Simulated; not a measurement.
# Simulated STM of Pt(100)-(2x1)-Ag, hollow site

Aim: Tersoff-Hamann images and vacuum spectra of Pt(100)-(2x1)-Ag, hollow site.

Program: an electronic-structure code. Level of theory: plane-wave DFT, PBE, built-in PAW, in the first sound run; inputs show where later runs differ. Results are calculated unless marked as measured.

## Step 1: The starting structure

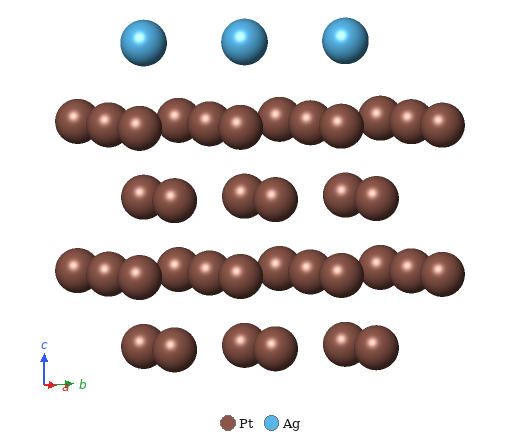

Start, viewed from the side, with the c axis up; platinum brown, silver blue. 1×3×1 cells are drawn. Some periodic images of atoms are drawn too.

The cell holds 9 atoms: 8 Pt and 1 Ag. Its edges and angles: a = 5.544 Å, b = 2.772 Å, c = 24.971 Å, α = 90.0°, β = 90.0°, γ = 90.0°. Vacuum lies along c.

Structure file:

```cif
data_structure
_symmetry_space_group_name_H-M 'P 1'
_symmetry_Int_Tables_number 1
_cell_length_a 5.5437
_cell_length_b 2.7719
_cell_length_c 24.9705
_cell_angle_alpha 90.000
_cell_angle_beta 90.000
_cell_angle_gamma 90.000
_cell_volume 383.71
loop_
_atom_site_label
_atom_site_type_symbol
_atom_site_fract_x
_atom_site_fract_y
_atom_site_fract_z
_atom_site_occupancy
Pt1 Pt 0.25000 0.50000 0.34040 1
Pt2 Pt 0.75000 0.50000 0.34040 1
Pt3 Pt 0.00000 0.00000 0.41889 1
Pt4 Pt 0.50000 0.00000 0.41889 1
Pt5 Pt 0.25000 0.50000 0.49739 1
Pt6 Pt 0.75000 0.50000 0.49739 1
Pt7 Pt 0.00000 0.00000 0.57588 1
Pt8 Pt 0.50000 0.00000 0.57588 1
Ag9 Ag 0.25000 0.50000 0.65960 1
```

## Step 2: Relaxing the slab

The structure is relaxed first, because levels and dipoles at a surface follow the positions of the outer atoms.

input.yaml reads:

```yaml
crystal:
  lattice:
    - [5.5437171645, 0.0, 0.0]
    - [0.0, 2.7718585823, 0.0]
    - [0.0, 0.0, 24.9705367732]
  atoms:
    - { symbol: Pt, position: [0.25, 0.5, 0.3404011727] }
    - { symbol: Pt, position: [0.75, 0.5, 0.3404011727] }
    - { symbol: Pt, position: [0.0, 0.0, 0.4188936784] }
    - { symbol: Pt, position: [0.5, 0.0, 0.4188936784] }
    - { symbol: Pt, position: [0.25, 0.5, 0.4973861841] }
    - { symbol: Pt, position: [0.75, 0.5, 0.4973861841] }
    - { symbol: Pt, position: [0.0, 0.0, 0.5758786898] }
    - { symbol: Pt, position: [0.5, 0.0, 0.5758786898] }
    - { symbol: Ag, position: [0.25, 0.5, 0.6595988273] }
kpoints:
  mp_grid: { grid: [5, 10, 1] }
hamiltonian:
  xc: pbe
scf:
  occupations: { method: fermi_dirac, width: 0.1 }
  convergence: { dr2_threshold: 1.0e-08 }
efield:
  axis: 3
  dipole_correction: true
  ramp_position: 0.97
  ramp_width: 0.06
relax:
  f_tol: 0.015
  max_steps: 90
  constraints: [{ sites: [0, 1, 2, 3] }]
output:
  write_potential: true
  write_density: true
  volumetric_format: npy
```

Command:

```
$ dft run input.yaml --threads 4 --pin off --max-ram 6144MiB --backend cpu --events-out ev --progress --plain --runs-dir out
```

Numbers of over 12 decimals in the logs are rounded to 6 here.

What it wrote:

```text
Engine: dft, x86_64-unknown-linux-gnu
Pseudopotentials: kind: paw
Pseudopotential: Pt, paw, valence charge 18, recommended cutoff 420 eV (normal), Pt.paw
Pseudopotential: Ag, paw, valence charge 19, recommended cutoff 420 eV (normal), Ag.paw
Functional definition: PBE
  parameter kappa = 0.804
  parameter beta = 0.066725
  exchange = pbe_x(kappa = kappa, mu = beta*pi^2/3)
  correlation = pbe_c(beta = beta)
Crystal: 9 atoms, lattice volume = 383.707 Å³
Basis set: ecut = 420 eV, 7561 PW (Γ), exchange–correlation on 80×40×360 points (8 copies of the dense FFT grid, shifted against one another)
Bands: 98, of which v1, the nominal top of the filled ones, is band 82 counted from 1 (81 counted from 0)
Symmetry: 4 space group operations
Space group: Pmm2 (ITA 25), of the structure as read, at distance tolerance 7.3e-5 Å
k-points: 18 of 50
Non-local potential: Pt, projectors of the file, l = 0: 3, l = 1: 2, l = 2: 2, l = 3: 1
Non-local potential: Ag, projectors of the file, l = 0: 3, l = 1: 2, l = 2: 2, l = 3: 1
PAW form: soft (Blöchl's): semilocal exchange-correlation on the pseudo side does not see the compensation charge
PAW one-centre angular grid: Pt, 590 points (default); XC on 64 Gauss nodes
PAW one-centre angular grid: Ag, 590 points (default); XC on 64 Gauss nodes
Initial density: superposition of atomic densities (neutral atoms: chi_scale 0, normalization atom), corrected by the library's trained network
Initial wavefunctions: pseudopotential atomic-orbital guess
Functional: x = pbe(κ = 0.804, μ = 0.219515), c = pbe(β = 0.066725)
SCF iter   1: F=—  HF=-107771.765936 eV  |F-HF|=—  |Δ(HF+E_count)|=         —  Δρ=9.67e-3  dr2=4.09e0  ethr=1.77e-3  p=0.108 e·Å  D=5.07e-2 V/Å  ΔV_dip=-1.27 eV  dr2_dipole=5.71e-1  V_vac-E_F(+/−)=3.86/5.12 eV  ⟨swp⟩=7.7  Hψ=7330  notcnv=0  defer=50
efield: sawtooth ramp at fractional position 0.9700 (set: `efield.ramp_position`, or a place that a band, a saddle search or an elastic batch's reference lends), width 0.0600; the density the first Hamiltonian is built on has a dipole p = 0.108 e·Å; the dipole correction subtracts the counter field D = 5.07e-2 V/Å, which shifts the + side's vacuum level by -1.27 eV against the − side's; the planar-averaged density in the ramp window peaks in size at 1.1e-5 e/Å³
preconditioner: auto → LDOS  [metal: Δε(μ)=0.002 eV  Ē_g=7.197 eV  σ=0.100 eV  W_gap=0.00  n_scr=72 (ndim 8)  ℏωp=18.1 eV  f_vac=0.580  D(μ)=14.24/eV (n_scr^D=114)  β→1.0]
SCF iter   2: F=—  HF=-107771.679753 eV  |F-HF|=—  |Δ(HF+E_count)|=   8.62e-2  Δρ=4.06e-3  dr2=1.63e-1  ethr=1.77e-3  p=0.123 e·Å  D=5.78e-2 V/Å  ΔV_dip=-1.44 eV  dr2_dipole=7.55e-3  V_vac-E_F(+/−)=4.16/5.61 eV  ⟨swp⟩=2.1  Hψ=2135  notcnv=0  defer=69
SCF iter   3: F=—  HF=-107771.681480 eV  |F-HF|=—  |Δ(HF+E_count)|=   1.73e-3  Δρ=2.17e-3  dr2=9.59e-2  ethr=9.98e-5  p=0.116 e·Å  D=5.45e-2 V/Å  ΔV_dip=-1.36 eV  dr2_dipole=3.80e-4  V_vac-E_F(+/−)=4.17/5.53 eV  ⟨swp⟩=2.0  Hψ=2722  notcnv=0  defer=73
SCF iter   4: F=—  HF=-107771.670897 eV  |F-HF|=—  |Δ(HF+E_count)|=   1.06e-2  Δρ=9.20e-4  dr2=9.38e-3  ethr=5.89e-5  p=0.121 e·Å  D=5.72e-2 V/Å  ΔV_dip=-1.43 eV  dr2_dipole=2.07e-4  V_vac-E_F(+/−)=4.20/5.62 eV  ⟨swp⟩=2.0  Hψ=2621  notcnv=0  defer=73
SCF iter   5: F=—  HF=-107771.670293 eV  |F-HF|=—  |Δ(HF+E_count)|=   6.04e-4  Δρ=4.26e-4  dr2=2.60e-3  ethr=5.76e-6  p=0.121 e·Å  D=5.71e-2 V/Å  ΔV_dip=-1.43 eV  dr2_dipole=7.72e-5  V_vac-E_F(+/−)=4.20/5.63 eV  ⟨swp⟩=2.5  Hψ=2728  notcnv=0  defer=73
SCF iter   6: F=—  HF=-107771.670092 eV  |F-HF|=—  |Δ(HF+E_count)|=   2.00e-4  Δρ=1.67e-4  dr2=3.76e-4  ethr=1.59e-6  p=0.121 e·Å  D=5.72e-2 V/Å  ΔV_dip=-1.43 eV  dr2_dipole=2.96e-6  V_vac-E_F(+/−)=4.21/5.63 eV  ⟨swp⟩=2.1  Hψ=2352  notcnv=0  defer=73
SCF iter   7: F=—  HF=-107771.670094 eV  |F-HF|=—  |Δ(HF+E_count)|=   1.71e-6  Δρ=6.42e-5  dr2=3.78e-5  ethr=2.31e-7  p=0.122 e·Å  D=5.73e-2 V/Å  ΔV_dip=-1.43 eV  dr2_dipole=9.11e-7  V_vac-E_F(+/−)=4.21/5.64 eV  ⟨swp⟩=2.0  Hψ=2432  notcnv=0  defer=73
SCF iter   8: F=—  HF=-107771.670115 eV  |F-HF|=—  |Δ(HF+E_count)|=   2.08e-5  Δρ=3.64e-5  dr2=1.52e-5  ethr=2.32e-8  p=0.121 e·Å  D=5.73e-2 V/Å  ΔV_dip=-1.43 eV  dr2_dipole=7.79e-8  V_vac-E_F(+/−)=4.21/5.64 eV  ⟨swp⟩=2.0  Hψ=2345  notcnv=0  defer=73
SCF iter   9: F=—  HF=-107771.670109 eV  |F-HF|=—  |Δ(HF+E_count)|=   5.55e-6  Δρ=1.99e-5  dr2=4.20e-6  ethr=9.30e-9  p=0.121 e·Å  D=5.73e-2 V/Å  ΔV_dip=-1.43 eV  dr2_dipole=2.26e-8  V_vac-E_F(+/−)=4.21/5.64 eV  ⟨swp⟩=1.7  Hψ=2122  notcnv=0  defer=73
SCF iter  10: F=—  HF=-107771.669728 eV  |F-HF|=—  |Δ(HF+E_count)|=   3.81e-4  Δρ=7.68e-6  dr2=4.36e-7  ethr=2.58e-9  p=0.121 e·Å  D=5.73e-2 V/Å  ΔV_dip=-1.43 eV  dr2_dipole=8.76e-9  V_vac-E_F(+/−)=4.21/5.64 eV  ⟨swp⟩=1.6  Hψ=1847  notcnv=0  defer=72
SCF iter  11: F=—  HF=-107771.669729 eV  |F-HF|=—  |Δ(HF+E_count)|=   6.23e-7  Δρ=1.75e-6  dr2=1.79e-8  ethr=2.68e-10  p=0.121 e·Å  D=5.73e-2 V/Å  ΔV_dip=-1.43 eV  dr2_dipole=6.74e-10  V_vac-E_F(+/−)=4.21/5.64 eV  ⟨swp⟩=2.0  Hψ=2464  notcnv=0  defer=72
SCF iter  12: F=-107771.669729 eV  HF=-107771.669729 eV  |F-HF|=7.06e-9  |Δ(HF+E_count)|=   9.15e-8  Δρ=5.28e-7  dr2=3.09e-9  ethr=6.13e-12  p=0.121 e·Å  D=5.73e-2 V/Å  ΔV_dip=-1.43 eV  dr2_dipole=1.29e-10  V_vac-E_F(+/−)=4.21/5.64 eV  ⟨swp⟩=9.9  Hψ=12150  notcnv=0
SCF 1 converged in 12 iterations: F = -107771.669729 eV  dr2 = 3.09e-9
  greatest PAW one-centre occupation: 1.000 electrons in one spin orbital (limit 2), on the Ag atom at site 8 (counted from 0), in its partial waves of l = 0
relax step   1: F+E_penalty+E_count = -107771.66972900 eV  Δ(F+E_penalty+E_count) = +0.000e0 eV  max|allowed force component| = 4.327e-1 eV/Å  Δτ_max = 0.0000 Å  (12 SCF iters, accepted)
Initial density: handed on by an earlier stage of this run
Initial wavefunctions: those handed on with the density
iter 1 solved again at ethr=2.24e-4 eV; its pass at ethr=3.10e-3 eV (dr2=3.65e-1 eV) is discarded
SCF iter   1: F=—  HF=-107771.741298 eV  |F-HF|=—  |Δ(HF+E_count)|=         —  Δρ=9.58e-3  dr2=3.74e-1  ethr=2.24e-4  p=0.121 e·Å  D=5.73e-2 V/Å  ΔV_dip=-1.43 eV  dr2_dipole=6.02e-2  V_vac-E_F(+/−)=4.25/5.68 eV  ⟨swp⟩=1.6  Hψ=6879  notcnv=0  defer=66
[...]
SCF iter   9: F=—  HF=-107771.734294 eV  |F-HF|=—  |Δ(HF+E_count)|=   1.64e-7  Δρ=3.64e-6  dr2=9.05e-8  ethr=3.09e-10  p=0.120 e·Å  D=5.64e-2 V/Å  ΔV_dip=-1.41 eV  dr2_dipole=7.64e-9  V_vac-E_F(+/−)=4.24/5.65 eV  ⟨swp⟩=2.2  Hψ=2731  notcnv=0  defer=77
SCF iter  10: F=—  HF=-107771.734294 eV  |F-HF|=—  |Δ(HF+E_count)|=   4.03e-8  Δρ=1.81e-6  dr2=3.30e-8  ethr=5.55e-11  p=0.120 e·Å  D=5.64e-2 V/Å  ΔV_dip=-1.41 eV  dr2_dipole=8.73e-10  V_vac-E_F(+/−)=4.24/5.65 eV  ⟨swp⟩=2.1  Hψ=2436  notcnv=0  defer=77
SCF iter  11: F=-107771.734294 eV  HF=-107771.734294 eV  |F-HF|=9.91e-9  |Δ(HF+E_count)|=   1.54e-8  Δρ=7.78e-7  dr2=5.61e-9  ethr=6.13e-12  p=0.120 e·Å  D=5.64e-2 V/Å  ΔV_dip=-1.41 eV  dr2_dipole=6.99e-11  V_vac-E_F(+/−)=4.24/5.65 eV  ⟨swp⟩=7.8  Hψ=11841  notcnv=0
SCF 3 converged in 11 iterations: F = -107771.734294 eV  dr2 = 5.61e-9
relax step   3: F+E_penalty+E_count = -107771.73429433 eV  Δ(F+E_penalty+E_count) = -3.250e-2 eV  max|allowed force component| = 2.104e-2 eV/Å  Δτ_max = 0.0914 Å  (11 SCF iters, accepted)
SCF iter   1: F=—  HF=-107771.734879 eV  |F-HF|=—  |Δ(HF+E_count)|=         —  Δρ=3.71e-4  dr2=4.69e-4  ethr=9.79e-6  p=0.120 e·Å  D=5.64e-2 V/Å  ΔV_dip=-1.41 eV  dr2_dipole=4.38e-5  V_vac-E_F(+/−)=4.24/5.65 eV  ⟨swp⟩=2.1  Hψ=3208  notcnv=0  defer=75
efield: sawtooth ramp at fractional position 0.9700 (set: `efield.ramp_position`, or a place that a band, a saddle search or an elastic batch's reference lends), width 0.0600; the density the first Hamiltonian is built on has a dipole p = 0.120 e·Å; the dipole correction subtracts the counter field D = 5.64e-2 V/Å, which shifts the + side's vacuum level by -1.41 eV against the − side's; the planar-averaged density in the ramp window peaks in size at 1.4e-6 e/Å³
preconditioner: auto → LDOS  [metal: Δε(μ)=0.005 eV  Ē_g=7.240 eV  σ=0.100 eV  W_gap=0.01  n_scr=72 (ndim 8)  ℏωp=18.1 eV  f_vac=0.578  D(μ)=14.46/eV (n_scr^D=122)  β→1.0]
SCF iter   2: F=—  HF=-107771.734821 eV  |F-HF|=—  |Δ(HF+E_count)|=   5.81e-5  Δρ=1.66e-4  dr2=2.24e-4  ethr=2.88e-7  p=0.120 e·Å  D=5.66e-2 V/Å  ΔV_dip=-1.41 eV  dr2_dipole=4.71e-5  V_vac-E_F(+/−)=4.24/5.65 eV  ⟨swp⟩=3.2  Hψ=3757  notcnv=0  defer=75
SCF iter   3: F=—  HF=-107771.734783 eV  |F-HF|=—  |Δ(HF+E_count)|=   3.82e-5  Δρ=5.56e-5  dr2=3.23e-5  ethr=1.38e-7  p=0.120 e·Å  D=5.65e-2 V/Å  ΔV_dip=-1.41 eV  dr2_dipole=9.98e-7  V_vac-E_F(+/−)=4.24/5.65 eV  ⟨swp⟩=2.0  Hψ=2732  notcnv=0  defer=75
SCF iter   4: F=—  HF=-107771.734791 eV  |F-HF|=—  |Δ(HF+E_count)|=   8.17e-6  Δρ=2.30e-5  dr2=3.21e-6  ethr=1.98e-8  p=0.120 e·Å  D=5.65e-2 V/Å  ΔV_dip=-1.41 eV  dr2_dipole=6.52e-8  V_vac-E_F(+/−)=4.24/5.65 eV  ⟨swp⟩=2.2  Hψ=2815  notcnv=0  defer=75
SCF iter   5: F=—  HF=-107771.734410 eV  |F-HF|=—  |Δ(HF+E_count)|=   3.81e-4  Δρ=8.53e-6  dr2=1.31e-6  ethr=1.97e-9  p=0.120 e·Å  D=5.65e-2 V/Å  ΔV_dip=-1.41 eV  dr2_dipole=7.26e-10  V_vac-E_F(+/−)=4.24/5.65 eV  ⟨swp⟩=2.3  Hψ=2769  notcnv=0  defer=75
SCF iter   6: F=—  HF=-107771.734410 eV  |F-HF|=—  |Δ(HF+E_count)|=   2.79e-7  Δρ=3.77e-6  dr2=3.37e-7  ethr=8.06e-10  p=0.120 e·Å  D=5.65e-2 V/Å  ΔV_dip=-1.41 eV  dr2_dipole=5.22e-9  V_vac-E_F(+/−)=4.24/5.65 eV  ⟨swp⟩=1.4  Hψ=1745  notcnv=0  defer=75
SCF iter   7: F=—  HF=-107771.734410 eV  |F-HF|=—  |Δ(HF+E_count)|=   8.99e-8  Δρ=1.46e-6  dr2=2.84e-8  ethr=2.07e-10  p=0.120 e·Å  D=5.65e-2 V/Å  ΔV_dip=-1.41 eV  dr2_dipole=1.35e-9  V_vac-E_F(+/−)=4.24/5.65 eV  ⟨swp⟩=1.7  Hψ=1927  notcnv=0  defer=75
SCF iter   8: F=-107771.734410 eV  HF=-107771.734410 eV  |F-HF|=5.27e-9  |Δ(HF+E_count)|=   2.71e-8  Δρ=4.16e-7  dr2=9.75e-10  ethr=6.13e-12  p=0.120 e·Å  D=5.65e-2 V/Å  ΔV_dip=-1.41 eV  dr2_dipole=1.29e-12  V_vac-E_F(+/−)=4.24/5.65 eV  ⟨swp⟩=9.5  Hψ=11761  notcnv=0
SCF 4 converged in 8 iterations: F = -107771.734410 eV  dr2 = 9.75e-10
relax step   4: F+E_penalty+E_count = -107771.73441017 eV  Δ(F+E_penalty+E_count) = -1.158e-4 eV  max|allowed force component| = 9.335e-3 eV/Å  Δτ_max = 0.0064 Å  (8 SCF iters, accepted)
NSCF: frozen V_eff on 18 k-points
the band table was solved once a step of the walk had ended and its energy, with any forces and stress, was formed, with the checks that follow a solve (9241 applications of the Hamiltonian). They found nothing against the state; the energy, forces and stress were not computed again (output.eigenvalues in the input reference)
WARN: The output density's exchange-correlation potential varies sharply where the density is thin. Do not read a vacuum level from v_tot or v_xc, or from such a field of the output density. On a cell that repeats whose density bears no net charge and no dipole along the vacuum's axis use v_es (v_loc + v_h of the components); under efield.dipole_correction with no amplitude use v_es + v_field, which holds any externa [...]
SCF converged after 8 iterations
Free energy (F): -107771.734410 eV
Harris-Foulkes:  -107771.734410 eV  (|F-HF|=5.27e-9)
Internal energy: -107771.277218 eV  (E = F + TS)
E sigma→0 (E₀):  -107771.505814 eV
Entropy (-TS):   -0.457192 eV (-50.799 meV/atom)
Fermi energy:    4.884326 eV
Dipole field:    D = 0.056483 V/Å  (p = 0.119772 e·Å, saw-weighted, corrected)
Work function:   Φ+ = 4.2398 eV   Φ− = 5.6502 eV
Levels:          The Fermi level and band energies are counted from a zero that moves with the ramp; work functions are not
--- Per-component energies (eV) ---
  E_band       = -4092.209703
  E_kinetic    = 5622.485644
  E_local      = -274985.509231  (includes V_loc(G=0)·N_el)
  E_nonlocal   = 1682.482230
  E_hartree    = 134477.833236
  E_xc         = -2272.936427
  E_vxc        = -2648.879590  (∫ρ·V_xc dr)
  E_paw        = -79535.753498  (= ΣΔE_a)
  E_vpaw       = -2722.341372  (= ΣTr[D̂ρ^β])
  E_aug_tail   = 0.001928  (compensation charges beyond the density's cutoff)
  E_efield     = 0.003383  (sawtooth field / dipole correction)
  E_vefield    = 3.889644  (∫n·V_field dr)
  E_ewald      = 107240.115518
  E_smearing   = -0.457192  (= −TS)
  E_closure    = -0.000000  (closes the sum)
  Σ components = -107771.734410   (vs F -107771.734410, Δ=0.00e0)
--- Forces (eV/Å), atoms counted from 1 ---
  atom   1  Pt     0.00000000     0.00000000    -0.12738081
  atom   2  Pt     0.00000000     0.00000000    -0.07897471
  atom   3  Pt     0.00211427     0.00000000     0.11002099
  atom   4  Pt    -0.00211427     0.00000000     0.11002099
  atom   5  Pt     0.00000000     0.00000000    -0.00332239
  atom   6  Pt     0.00000000     0.00000000    -0.00933452
  atom   7  Pt     0.00494511     0.00000000     0.00046791
  atom   8  Pt    -0.00494511     0.00000000     0.00046791
  atom   9  Ag     0.00000000     0.00000000    -0.00197776
  max |Σ_I F_I| component: 1.24e-5 eV/Å
--- Band table (eV; the first three rows and the last of 18) ---
  k-point 0: bands = [... 78 lower, 4.2094, 4.7176, 4.7917, 4.8009, 4.9907, 5.0952, 5.1048, 5.7783, ... 12 higher]
  k-point 1: bands = [... 78 lower, 4.4771, 4.5707, 4.6369, 4.6922, 4.8463, 5.0153, 5.1680, 6.4940, ... 12 higher]
  k-point 2: bands = [... 78 lower, 4.3377, 4.3443, 4.8498, 4.9194, 4.9573, 5.1165, 5.7436, 7.3085, ... 12 higher]
  k-point 17: bands = [... 78 lower, 4.9579, 5.0056, 5.0553, 7.2435, 7.3246, 7.5536, 7.6982, 7.9068, ... 12 higher]
--- Relaxed structure (4 steps of the walk, 4 accepted, 0 SCFs on fresh bases) ---
  F+E_penalty+E_count = -107771.73441017 eV   max|allowed force component| = 9.335e-3 eV/Å
  atoms:
    - { symbol: Pt, position: [0.250000, 0.500000, 0.340401] }
    - { symbol: Pt, position: [0.75, 0.500000, 0.340401] }
    - { symbol: Pt, position: [0.0, 0.0, 0.418894] }
    - { symbol: Pt, position: [0.500000, 0.0, 0.418894] }
    - { symbol: Pt, position: [0.250000, 0.500000, 0.499715] }
    - { symbol: Pt, position: [0.75, 0.500000, 0.499980] }
    - { symbol: Pt, position: [-0.00680061, 0.0, 0.580026] }
    - { symbol: Pt, position: [0.506801, 0.0, 0.580026] }
    - { symbol: Ag, position: [0.250000, 0.500000, 0.659837] }
```

Elapsed: 31 s, on 4 threads of AMD EPYC 9R45 (Zen 5), shared host; peak memory 1.3 GiB; 95 s of CPU time.

The steps of the relaxation:

```csv
step,energy less that of the first step (eV),largest force component (eV/Å)
1,0.0000,0.4327
2,-0.0321,0.3292
3,-0.0646,0.0210
4,-0.0647,0.0093
```

Forces are held to the 4 operations that the run works with; a distortion that breaks them can't arise in this run.

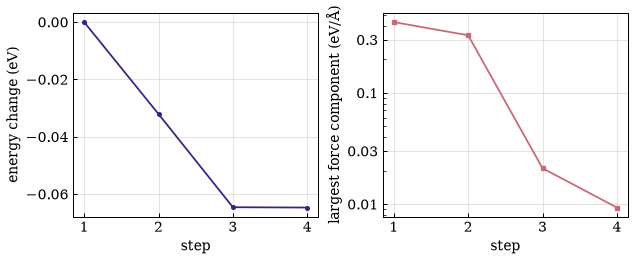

Energy and largest force along the relaxation.

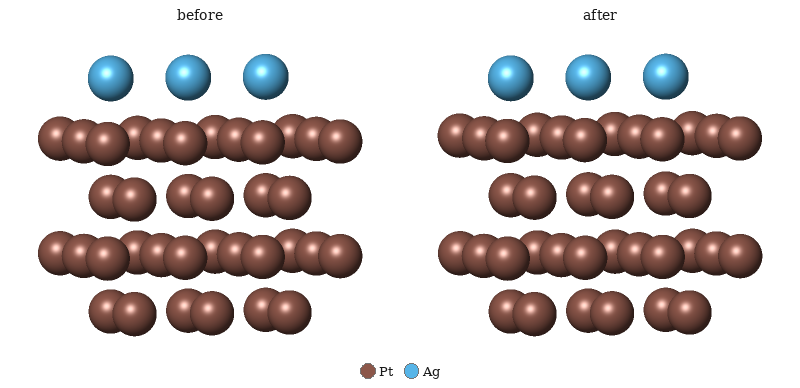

Before and after, at one scale.

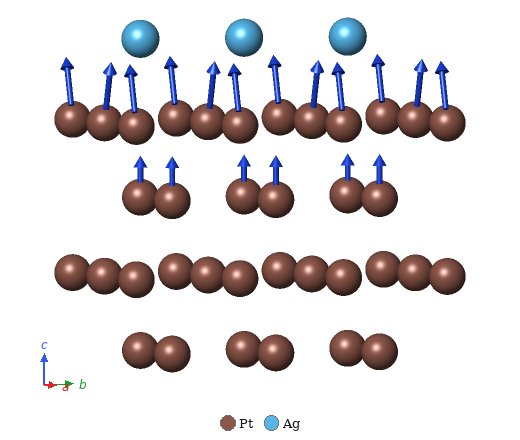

Displacements in the relaxation, exaggerated; the longest in the cell stands for 0.11 Å. 1×3×1 cells are drawn. Some periodic images of atoms are drawn too.

The atoms that moved most (Å):

```csv
atom,dx,dy,dz,length
Pt8,0.038,0.000,0.104,0.110
Pt7,-0.038,0.000,0.104,0.110
Pt6,0.000,0.000,0.065,0.065
Pt5,0.000,0.000,0.058,0.058
Ag9,0.000,0.000,0.006,0.006
```

This step gave:

| Quantity | Value |
| --- | --- |
| energy at zero smearing | -107771.5058 eV |
| work function, upper face | 4.240 eV |
| work function, lower face | 5.650 eV |
| dipole along the normal | 0.1198 e·Å |
| step between the vacuum levels | -1.410 eV |

The relaxation took 4 steps and lowered the energy by 0.065 eV; the largest force on the free atoms ends at 0.0093 eV/Å.

The work function of the upper face is 4.24 eV.

[end of part 1 of 3]

[Logs are printed without paths, hosts, clocks, repeated set-up lines and the standing remarks that a program may print on its own settings, such as how far it seeks lower states.]

[Hosts, paths, dates, database ids (printed as entryN), source tags and the programs' standing remarks are cut or masked in the printed files.]
